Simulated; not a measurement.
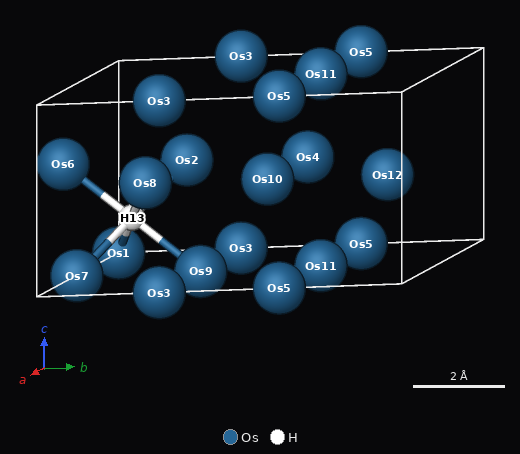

*The starting structure (ball-and-stick view of the cell of the calculation, seen slightly off an axis; atoms are numbered from 1 in the order of the input). An atom can appear more than once, as a periodic image.*

## Run report: Os12H, molecular dynamics (part 1 of 3)

The run: molecular dynamics of Os12H (defect cell, 13 atoms in the cell). Method and program: DFT PBE, scalar-relativistic, plane waves, PAW, no spin polarisation.

It belongs to a series of runs on one base structure; here: dynamics from the start. Figures and captions count atoms from 1; the log counts them from 0 in places.

**The input**
```yaml
accuracy: low
crystal:
  lattice:
    - [5.48, 0.0, 0.0]
    - [-4.11, 7.118729, 0.0]
    - [0.0, 0.0, 4.32646]
  atoms:
    - { symbol: Os, position: [-0.00647838, -0.0019613, -0.00356044] }
    - { symbol: Os, position: [0.16227932, 0.2235938, 0.50405852] }
    - { symbol: Os, position: [0.00289854, 0.33624534, 0.00071117] }
    - { symbol: Os, position: [0.16827475, 0.55608686, 0.49889377] }
    - { symbol: Os, position: [-0.00027384, 0.66452581, 0.00135014] }
    - { symbol: Os, position: [0.16366721, 0.88463621, 0.50558528] }
    - { symbol: Os, position: [0.50486796, -0.00147181, -0.00391557] }
    - { symbol: Os, position: [0.67456111, 0.22474234, 0.50420432] }
    - { symbol: Os, position: [0.5031011, 0.33757714, -0.00536869] }
    - { symbol: Os, position: [0.66784481, 0.55787911, 0.49899957] }
    - { symbol: Os, position: [0.49926978, 0.66638366, 0.00158723] }
    - { symbol: Os, position: [0.66530504, 0.88625511, 0.49977055] }
    - { symbol: H, position: [0.33755422, 0.11193103, 0.25272386] }
basis:
  ecutwfc: 420.0
kpoints:
  mp_grid: { grid: [3, 2, 3] }
hamiltonian:
  xc: pbe
scf:
  occupations: { method: fermi_dirac, width: 0.05 }
  lower_state_search: "off"
md:
  timestep: 0.5
  n_steps: 240
  ensemble: nvt_langevin
  temperature: 900.0
  initial_velocities: maxwell_boltzmann
  seed: 602711
  friction: 0.02
```

Machine: 2 threads of Intel Xeon @ 2.50GHz (Skylake/Cascade Lake), 16 GiB of memory available, shared host.

Launched with:
```bash
dft run input.yaml --threads 2 --pin off --max-ram 5120MiB --backend cpu --events-out ev --progress --plain --runs-dir out
```

**Output**
```
Warning: md: disabling space-group detection — thermal motion breaks the input geometry's symmetry, so no spatial operation reduces the k-mesh or symmetrises the density; time reversal is kept, so that k and −k are solved as one point where they differ and the mesh holds both, and exact exchange and, on two spinor components, a DFT+U term hold to it where the run has them: on two components no moment then forms, and a state that bears one, which a typed moment (crystal.atoms[].spin; refused beside efield: under a hybrid functional) reaches, can lie lower, under hf by electronvolts; crystal.symmetry.detect: false (a key that needs symmetry detection or time reversal refuses this as the deck is read) with time_reversal: false beside it drops time reversal too
Engine: dft, x86_64-unknown-linux-gnu
Pseudopotentials: kind: paw
Pseudopotential: Os, paw, valence charge 16, recommended cutoff 420 eV (normal), Os.paw
Pseudopotential: H, paw, valence charge 1, recommended cutoff 420 eV (normal), H.paw
Functional definition: PBE
  parameter kappa = 0.804
  parameter beta = 0.06672455060314922
  exchange = pbe_x(kappa = kappa, mu = beta*pi^2/3)
  correlation = pbe_c(beta = beta)
Crystal: 13 atoms, lattice volume = 168.778 Å³
Basis set: ecut = 420 eV, 3299 PW (Γ), exchange–correlation on 80×120×60 points (8 copies of the dense FFT grid, shifted against one another)
Bands: 116, of which v1, the nominal top of the filled ones, is band 97 counted from 1 (96 counted from 0)
Symmetry: 1 space group operations
k-points: 10 of 18 (time reversal used)
Non-local potential: Os, projectors of the file, l = 0: 3, l = 1: 2, l = 2: 2, l = 3: 1
Non-local potential: H, projectors of the file, l = 0: 2, l = 1: 1
PAW form: soft (Blöchl's): semilocal exchange-correlation on the pseudo side does not see the compensation charge
PAW one-centre angular grid: Os, 590 points (default); XC on 64 Gauss nodes
PAW one-centre angular grid: H, 110 points (default); XC on 64 Gauss nodes
Initial density: superposition of atomic densities (neutral atoms: chi_scale 0, normalization atom), corrected by the library's trained network
Initial wavefunctions: pseudopotential atomic-orbital guess
Functional: x = pbe(κ = 0.804, μ = 0.2195149727645171), c = pbe(β = 0.06672455060314922)
SCF iter   1: F=—  HF=-136628.645262 eV  |F-HF|=—  |Δ(HF+E_count)|=         —  Δρ=1.27e-2  dr2=1.03e-1  ethr=1.77e-3  ⟨swp⟩=5.1  Hψ=3564  notcnv=0  defer=4
preconditioner: auto → Resta (q_TF=auto, 2.790 Å⁻¹)  ε∞=21.5  [insulator: Δε(μ)=0.185 eV  Ē_g=6.218 eV  σ=0.050 eV  W_gap=0.51  n_scr=64 (ndim 8)  ℏωp=28.2 eV  f_vac=0.000  D(μ)=6.36/eV (n_scr^D=44)  ε∞_Penn≈21.5]
SCF iter   2: F=—  HF=-136628.659909 eV  |F-HF|=—  |Δ(HF+E_count)|=   1.46e-2  Δρ=7.23e-3  dr2=3.36e-2  ethr=5.33e-5  ⟨swp⟩=1.9  Hψ=1356  notcnv=0  defer=33
SCF iter   3: F=—  HF=-136628.666506 eV  |F-HF|=—  |Δ(HF+E_count)|=   6.60e-3  Δρ=5.18e-4  dr2=2.92e-4  ethr=1.74e-5  ⟨swp⟩=2.2  Hψ=1481  notcnv=0  defer=33
SCF iter   4: F=—  HF=-136628.666503 eV  |F-HF|=—  |Δ(HF+E_count)|=   2.67e-6  Δρ=8.89e-5  dr2=8.79e-6  ethr=1.51e-7  ⟨swp⟩=2.0  Hψ=1588  notcnv=0  defer=33
SCF iter   5: F=—  HF=-136628.666589 eV  |F-HF|=—  |Δ(HF+E_count)|=   8.57e-5  Δρ=2.30e-5  dr2=7.13e-7  ethr=4.55e-9  ⟨swp⟩=2.0  Hψ=1586  notcnv=0  defer=33
SCF iter   6: F=—  HF=-136628.666589 eV  |F-HF|=—  |Δ(HF+E_count)|=   8.63e-8  Δρ=3.58e-6  dr2=1.49e-8  ethr=3.70e-10  ⟨swp⟩=2.5  Hψ=1603  notcnv=0  defer=33
SCF iter   7: F=-136628.666589 eV  HF=-136628.666589 eV  |F-HF|=8.73e-11  |Δ(HF+E_count)|=   1.08e-9  Δρ=5.67e-7  dr2=3.78e-10  ethr=6.74e-12  ⟨swp⟩=3.0  Hψ=3132  notcnv=0
SCF 1 converged in 7 iterations: F = -136628.666589 eV  dr2 = 3.78e-10
  greatest PAW one-centre occupation: 1.000 electrons in one spin orbital (limit 2), on the Os atom at site 11 (counted from 0), in its partial waves of l = 0
md step     0: t =     0.00 fs  T =   830.8 K  F+E_penalty+E_count = -136628.66658851 eV  E_kin = 1.396008 eV  (7 SCF iters)
Initial density: handed on by an earlier stage of this run
Initial wavefunctions: those handed on with the density
iter 1 solved again at ethr=5.19e-7 eV; its pass at ethr=3.10e-3 eV (dr2=1.00e-3 eV) is discarded
SCF iter   1: F=—  HF=-136628.665608 eV  |F-HF|=—  |Δ(HF+E_count)|=         —  Δρ=8.69e-4  dr2=1.01e-3  ethr=5.19e-7  ⟨swp⟩=2.2  Hψ=4266  notcnv=0
preconditioner: auto → Resta (q_TF=auto, 2.790 Å⁻¹)  ε∞=21.6  [insulator: Δε(μ)=0.173 eV  Ē_g=6.209 eV  σ=0.050 eV  W_gap=0.50  n_scr=64 (ndim 8)  ℏωp=28.2 eV  f_vac=0.000  D(μ)=6.41/eV (n_scr^D=44)  ε∞_Penn≈21.6]
SCF iter   2: F=—  HF=-136628.665481 eV  |F-HF|=—  |Δ(HF+E_count)|=   1.28e-4  Δρ=5.30e-4  dr2=3.78e-4  ethr=5.19e-7  ⟨swp⟩=1.9  Hψ=1169  notcnv=0
SCF iter   3: F=—  HF=-136628.665404 eV  |F-HF|=—  |Δ(HF+E_count)|=   7.69e-5  Δρ=3.77e-5  dr2=1.46e-6  ethr=1.96e-7  ⟨swp⟩=2.0  Hψ=1604  notcnv=0
SCF iter   4: F=—  HF=-136628.665460 eV  |F-HF|=—  |Δ(HF+E_count)|=   5.58e-5  Δρ=6.80e-6  dr2=3.42e-8  ethr=7.55e-10  ⟨swp⟩=2.0  Hψ=1634  notcnv=0
iter 5 did not close the SCF: its close was put off for the readings that it lacked (scf_convergence_deferred on its scf_iter line)
SCF iter   5: F=-136628.665460 eV  HF=-136628.665460 eV  |F-HF|=6.98e-10  |Δ(HF+E_count)|=   5.91e-9  Δρ=9.09e-7  dr2=1.45e-9  ethr=1.77e-11  ⟨swp⟩=2.0  Hψ=1558  notcnv=0
SCF iter   6: F=-136628.665460 eV  HF=-136628.665460 eV  |F-HF|=2.91e-11  |Δ(HF+E_count)|=  5.82e-11  Δρ=1.45e-7  dr2=2.86e-11  ethr=1.00e-12  ⟨swp⟩=1.8  Hψ=3036  notcnv=0
SCF 2 converged in 6 iterations: F = -136628.665460 eV  dr2 = 2.86e-11
md step     1: t =     0.50 fs  T =   817.2 K  F+E_penalty+E_count = -136628.66545953 eV  E_kin = 1.373222 eV  (6 SCF iters)
[... from here on the SCF iterations and repeated set-up lines of each step are left out, up to the last step ...]
SCF 3 converged in 6 iterations: F = -136628.661426 eV  dr2 = 3.74e-10
md step     2: t =     1.00 fs  T =   807.7 K  F+E_penalty+E_count = -136628.66142626 eV  E_kin = 1.357186 eV  (6 SCF iters)
md step     3: t =     1.50 fs  T =   777.5 K  F+E_penalty+E_count = -136628.65502416 eV  E_kin = 1.306573 eV  (6 SCF iters)
md step     4: t =     2.00 fs  T =   808.9 K  F+E_penalty+E_count = -136628.64652237 eV  E_kin = 1.359188 eV  (6 SCF iters)
md step     5: t =     2.50 fs  T =   803.8 K  F+E_penalty+E_count = -136628.63565453 eV  E_kin = 1.350706 eV  (5 SCF iters)
md step     6: t =     3.00 fs  T =   817.9 K  F+E_penalty+E_count = -136628.62231925 eV  E_kin = 1.374356 eV  (4 SCF iters)
md step     7: t =     3.50 fs  T =   792.2 K  F+E_penalty+E_count = -136628.60616955 eV  E_kin = 1.331253 eV  (4 SCF iters)
md step     8: t =     4.00 fs  T =   745.2 K  F+E_penalty+E_count = -136628.58775001 eV  E_kin = 1.252163 eV  (3 SCF iters)
md step     9: t =     4.50 fs  T =   751.1 K  F+E_penalty+E_count = -136628.56767724 eV  E_kin = 1.262133 eV  (4 SCF iters)
md step    10: t =     5.00 fs  T =   778.9 K  F+E_penalty+E_count = -136628.54609864 eV  E_kin = 1.308804 eV  (6 SCF iters)
md step    11: t =     5.50 fs  T =   759.2 K  F+E_penalty+E_count = -136628.52382253 eV  E_kin = 1.275665 eV  (3 SCF iters)
md step    12: t =     6.00 fs  T =   758.1 K  F+E_penalty+E_count = -136628.50148938 eV  E_kin = 1.273979 eV  (4 SCF iters)
md step    13: t =     6.50 fs  T =   760.8 K  F+E_penalty+E_count = -136628.47933825 eV  E_kin = 1.278473 eV  (3 SCF iters)
md step    14: t =     7.00 fs  T =   810.1 K  F+E_penalty+E_count = -136628.45874736 eV  E_kin = 1.361260 eV  (3 SCF iters)
md step    15: t =     7.50 fs  T =   755.5 K  F+E_penalty+E_count = -136628.44379082 eV  E_kin = 1.269570 eV  (4 SCF iters)
md step    16: t =     8.00 fs  T =   729.5 K  F+E_penalty+E_count = -136628.43431672 eV  E_kin = 1.225787 eV  (4 SCF iters)
md step    17: t =     8.50 fs  T =   661.3 K  F+E_penalty+E_count = -136628.42676521 eV  E_kin = 1.111157 eV  (3 SCF iters)
md step    18: t =     9.00 fs  T =   669.0 K  F+E_penalty+E_count = -136628.42094053 eV  E_kin = 1.124257 eV  (4 SCF iters)
md step    19: t =     9.50 fs  T =   708.6 K  F+E_penalty+E_count = -136628.41532415 eV  E_kin = 1.190737 eV  (4 SCF iters)
md step    20: t =    10.00 fs  T =   663.3 K  F+E_penalty+E_count = -136628.40788629 eV  E_kin = 1.114552 eV  (6 SCF iters)
md step    21: t =    10.50 fs  T =   658.3 K  F+E_penalty+E_count = -136628.39866393 eV  E_kin = 1.106183 eV  (3 SCF iters)
md step    22: t =    11.00 fs  T =   652.4 K  F+E_penalty+E_count = -136628.38806056 eV  E_kin = 1.096252 eV  (3 SCF iters)
md step    23: t =    11.50 fs  T =   626.6 K  F+E_penalty+E_count = -136628.37741398 eV  E_kin = 1.052855 eV  (4 SCF iters)
md step    24: t =    12.00 fs  T =   631.3 K  F+E_penalty+E_count = -136628.36829924 eV  E_kin = 1.060832 eV  (4 SCF iters)
md step    25: t =    12.50 fs  T =   595.6 K  F+E_penalty+E_count = -136628.36227649 eV  E_kin = 1.000903 eV  (4 SCF iters)
md step    26: t =    13.00 fs  T =   591.8 K  F+E_penalty+E_count = -136628.35986749 eV  E_kin = 0.994467 eV  (4 SCF iters)
md step    27: t =    13.50 fs  T =   569.4 K  F+E_penalty+E_count = -136628.36041851 eV  E_kin = 0.956831 eV  (4 SCF iters)
md step    28: t =    14.00 fs  T =   648.2 K  F+E_penalty+E_count = -136628.36061731 eV  E_kin = 1.089278 eV  (4 SCF iters)
md step    29: t =    14.50 fs  T =   708.5 K  F+E_penalty+E_count = -136628.35917775 eV  E_kin = 1.190610 eV  (4 SCF iters)
md step    30: t =    15.00 fs  T =   686.6 K  F+E_penalty+E_count = -136628.35685059 eV  E_kin = 1.153708 eV  (6 SCF iters)
md step    31: t =    15.50 fs  T =   740.0 K  F+E_penalty+E_count = -136628.35393366 eV  E_kin = 1.243499 eV  (4 SCF iters)
md step    32: t =    16.00 fs  T =   720.5 K  F+E_penalty+E_count = -136628.35109252 eV  E_kin = 1.210735 eV  (3 SCF iters)
md step    33: t =    16.50 fs  T =   722.7 K  F+E_penalty+E_count = -136628.34722750 eV  E_kin = 1.214330 eV  (4 SCF iters)
md step    34: t =    17.00 fs  T =   758.2 K  F+E_penalty+E_count = -136628.34191571 eV  E_kin = 1.274126 eV  (4 SCF iters)
md step    35: t =    17.50 fs  T =   730.1 K  F+E_penalty+E_count = -136628.33617447 eV  E_kin = 1.226833 eV  (4 SCF iters)
md step    36: t =    18.00 fs  T =   699.0 K  F+E_penalty+E_count = -136628.32989195 eV  E_kin = 1.174578 eV  (4 SCF iters)
md step    37: t =    18.50 fs  T =   696.9 K  F+E_penalty+E_count = -136628.32239257 eV  E_kin = 1.171124 eV  (4 SCF iters)
md step    38: t =    19.00 fs  T =   683.9 K  F+E_penalty+E_count = -136628.31406945 eV  E_kin = 1.149280 eV  (4 SCF iters)
md step    39: t =    19.50 fs  T =   713.0 K  F+E_penalty+E_count = -136628.30507173 eV  E_kin = 1.198129 eV  (4 SCF iters)
md step    40: t =    20.00 fs  T =   705.1 K  F+E_penalty+E_count = -136628.29490700 eV  E_kin = 1.184797 eV  (6 SCF iters)
md step    41: t =    20.50 fs  T =   678.4 K  F+E_penalty+E_count = -136628.28335450 eV  E_kin = 1.139926 eV  (4 SCF iters)
md step    42: t =    21.00 fs  T =   740.2 K  F+E_penalty+E_count = -136628.26960541 eV  E_kin = 1.243806 eV  (3 SCF iters)
md step    43: t =    21.50 fs  T =   751.1 K  F+E_penalty+E_count = -136628.25288313 eV  E_kin = 1.262143 eV  (4 SCF iters)
md step    44: t =    22.00 fs  T =   692.7 K  F+E_penalty+E_count = -136628.23380393 eV  E_kin = 1.164026 eV  (4 SCF iters)
md step    45: t =    22.50 fs  T =   757.4 K  F+E_penalty+E_count = -136628.21170414 eV  E_kin = 1.272686 eV  (4 SCF iters)
md step    46: t =    23.00 fs  T =   697.2 K  F+E_penalty+E_count = -136628.18651799 eV  E_kin = 1.171633 eV  (3 SCF iters)
md step    47: t =    23.50 fs  T =   668.3 K  F+E_penalty+E_count = -136628.16042761 eV  E_kin = 1.123059 eV  (4 SCF iters)
md step    48: t =    24.00 fs  T =   652.9 K  F+E_penalty+E_count = -136628.13410665 eV  E_kin = 1.097099 eV  (4 SCF iters)
md step    49: t =    24.50 fs  T =   578.2 K  F+E_penalty+E_count = -136628.10757146 eV  E_kin = 0.971550 eV  (4 SCF iters)
md step    50: t =    25.00 fs  T =   561.9 K  F+E_penalty+E_count = -136628.08243573 eV  E_kin = 0.944262 eV  (6 SCF iters)
md step    51: t =    25.50 fs  T =   547.8 K  F+E_penalty+E_count = -136628.05861368 eV  E_kin = 0.920462 eV  (4 SCF iters)
md step    52: t =    26.00 fs  T =   558.6 K  F+E_penalty+E_count = -136628.03545047 eV  E_kin = 0.938631 eV  (3 SCF iters)
md step    53: t =    26.50 fs  T =   552.3 K  F+E_penalty+E_count = -136628.01235533 eV  E_kin = 0.928147 eV  (4 SCF iters)
md step    54: t =    27.00 fs  T =   534.4 K  F+E_penalty+E_count = -136627.98987339 eV  E_kin = 0.898073 eV  (3 SCF iters)
md step    55: t =    27.50 fs  T =   504.4 K  F+E_penalty+E_count = -136627.96900136 eV  E_kin = 0.847596 eV  (4 SCF iters)
md step    56: t =    28.00 fs  T =   448.4 K  F+E_penalty+E_count = -136627.94864181 eV  E_kin = 0.753415 eV  (4 SCF iters)
md step    57: t =    28.50 fs  T =   436.0 K  F+E_penalty+E_count = -136627.93306047 eV  E_kin = 0.732583 eV  (4 SCF iters)
md step    58: t =    29.00 fs  T =   411.8 K  F+E_penalty+E_count = -136627.92379251 eV  E_kin = 0.691979 eV  (4 SCF iters)
md step    59: t =    29.50 fs  T =   417.4 K  F+E_penalty+E_count = -136627.91555636 eV  E_kin = 0.701353 eV  (4 SCF iters)
md step    60: t =    30.00 fs  T =   402.4 K  F+E_penalty+E_count = -136627.90782789 eV  E_kin = 0.676198 eV  (6 SCF iters)
md step    61: t =    30.50 fs  T =   402.7 K  F+E_penalty+E_count = -136627.90058733 eV  E_kin = 0.676756 eV  (3 SCF iters)
md step    62: t =    31.00 fs  T =   446.4 K  F+E_penalty+E_count = -136627.89505339 eV  E_kin = 0.750183 eV  (3 SCF iters)
md step    63: t =    31.50 fs  T =   487.8 K  F+E_penalty+E_count = -136627.89193401 eV  E_kin = 0.819750 eV  (4 SCF iters)
md step    64: t =    32.00 fs  T =   555.8 K  F+E_penalty+E_count = -136627.89020835 eV  E_kin = 0.934000 eV  (4 SCF iters)
md step    65: t =    32.50 fs  T =   557.4 K  F+E_penalty+E_count = -136627.89093568 eV  E_kin = 0.936568 eV  (4 SCF iters)
md step    66: t =    33.00 fs  T =   590.3 K  F+E_penalty+E_count = -136627.89273229 eV  E_kin = 0.991971 eV  (4 SCF iters)
md step    67: t =    33.50 fs  T =   549.0 K  F+E_penalty+E_count = -136627.89583647 eV  E_kin = 0.922468 eV  (4 SCF iters)
```

Cost: the PBE dynamics run behind this (13 atoms in its input) took 17 min of wall time on 2 threads of Intel Xeon Platinum 8259CL (Skylake/Cascade Lake). The machine was shared, and the program was a development build.
